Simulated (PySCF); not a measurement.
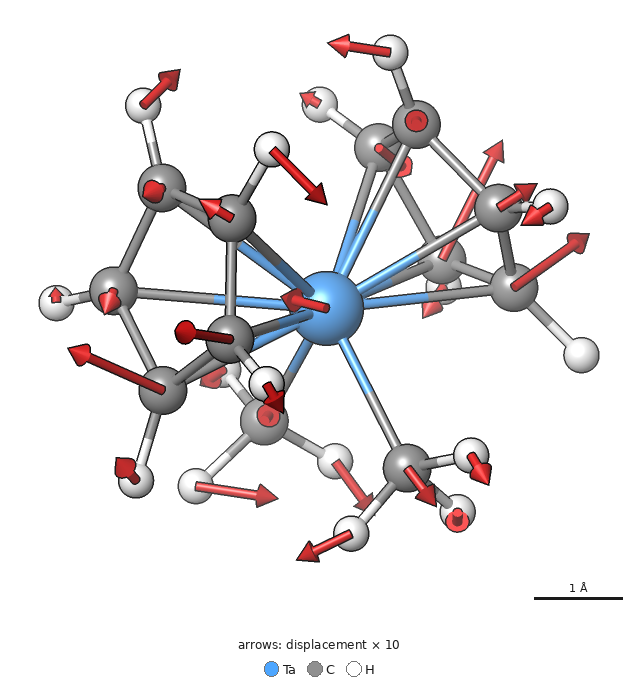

A relaxation of C$_{12}$H$_{16}$Ta (multiplicity 2). The starting structure is drawn; red arrows show the displacements, magnified 10 times. The two geometries are superimposed by the best rigid fit.

Style: ball-and-stick. Shown at a tilt.

The start comes from GFN1-xTB. Its atoms were then displaced at random by about 0.03 Å.

All numbers below come from PBE0-D3(BJ)/def2-SVP geometry optimisation, gas phase (PySCF). 

Describe the change and its energy.

Answer. The energy falls by 1.474 eV in 13 geometry steps. The atom that moves furthest after the best rigid fit is a C atom (0.16 Å). By element the largest moves are C 0.16 Å, H 0.10 Å, Ta 0.07 Å. Near-neighbour distances that change, for instance: C–Ta 2.301 → 2.445 Å, C–C 1.557 → 1.417 Å, C–Ta 2.136 → 2.243 Å, C–Ta 2.298 → 2.396 Å. Bond angles that change, for instance: Ta–C–H 134.8° → 120.8°, Ta–C–H 127.8° → 120.3°, Ta–C–H 125.5° → 118.1°. The run took 63 min on 1 thread of Arm Neoverse N1, on a shared host.
